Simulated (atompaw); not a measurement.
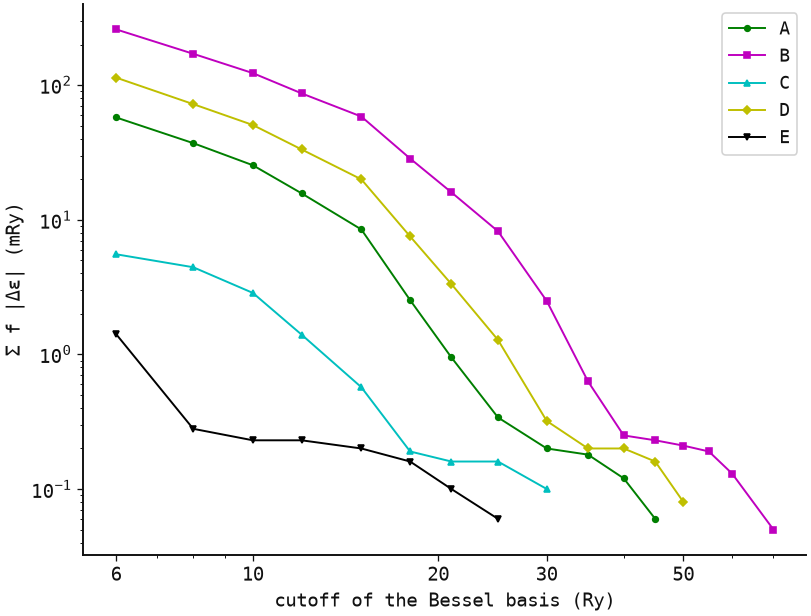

The occupation-weighted error of the valence levels in a spherical-Bessel basis for 5 variants of one potential.

Base settings:

```yaml
element: B
generator: atompaw 4.2.0.5
type: PAW
functional: PBE
relativity: non-relativistic
frozen_core: [He]
valence_charge: 3
reference_configuration: 2s2 2p1
partial_waves: 2s (bound): rc 1.35 bohr; 2s channel at 2.5 Ry: rc 1.35 bohr; 2p (bound): rc 3.00 bohr; 2p channel at 4.8 Ry: rc 3.00 bohr
local_potential: troulliermartins scheme with l = 2 at -0.5 Ry, radius 2.95 bohr
core_correction: smooth core density matched at 2.55 bohr
augmentation_charge: besselshape compensation charge, radius 2.55 bohr; PAW radius 3.00 bohr; waves and projectors: custom rrkj vanderbiltortho
```

The variants differ in the scale factor on all radii: 0.80, 0.89, 0.94, 1.10, 1.23. Which curve belongs to which value?

Answer. A: 0.94; B: 0.80; C: 1.10; D: 0.89; E: 1.23.

Time and hardware: 6 timed runs behind this took 0.35 to 0.44 s of wall time each (median 0.39 s), on one thread (processor not recorded).
